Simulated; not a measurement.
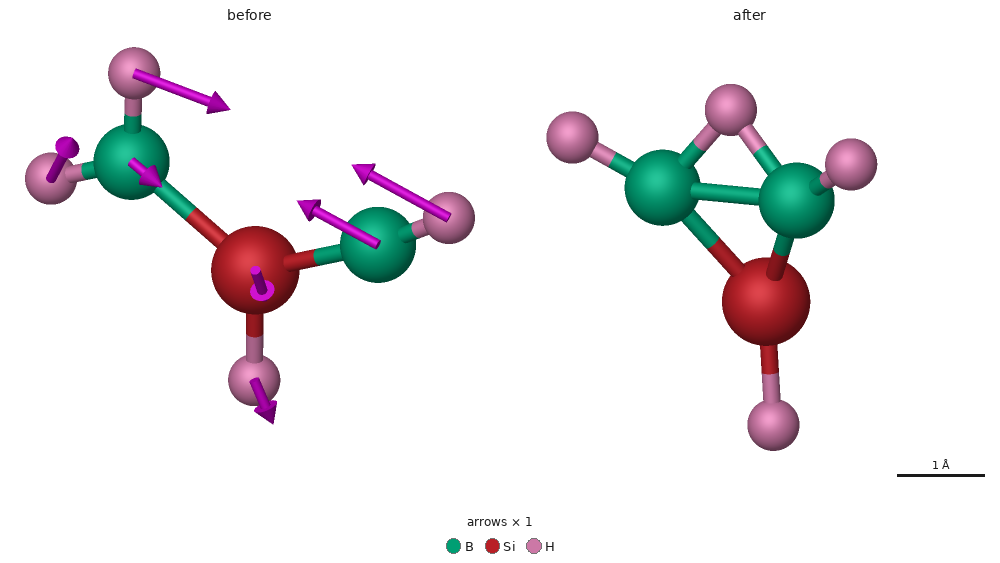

The structure of B2SiH4 before (left) and after (right) a relaxation, at one scale. The purple arrows give the displacements, at their true length.

Style: ball-and-stick. Shown at a tilt.

The calculation used RKS PBE0-D4/def2-TZVP. Settings: force threshold 0.005 eV/Å; at most 200 steps.

> Describe what moved and what it gained.

The atom that moves furthest after the best rigid fit is an H atom (1.29 Å). Largest moves by element: H 1.29 Å, B 1.11 Å, Si 0.69 Å. Some distances before and after: B–H 3.515 → 1.322 Å, B–B 3.281 → 1.774 Å, B–H 1.175 → 1.322 Å, B–Si 1.908 → 1.850 Å. New bonds form, among them: B–H (3.51 → 1.32 Å). Among the angles between lasting bonds that change: B–Si–B 122.9° → 57.3°, Si–B–H 123.3° → 154.7°, B–Si–H 117.4° → 142.7°. After 26 accepted moves (29 points after the start) the energy has fallen by 28.1 kcal/mol. The largest force component goes from 0.77 to 0.00083 eV/Å. The line search rejected the trial steps at points 4, 22, 28 of the run. The run took 47 s on 2 threads of Arm Neoverse V2, with other jobs on the host.
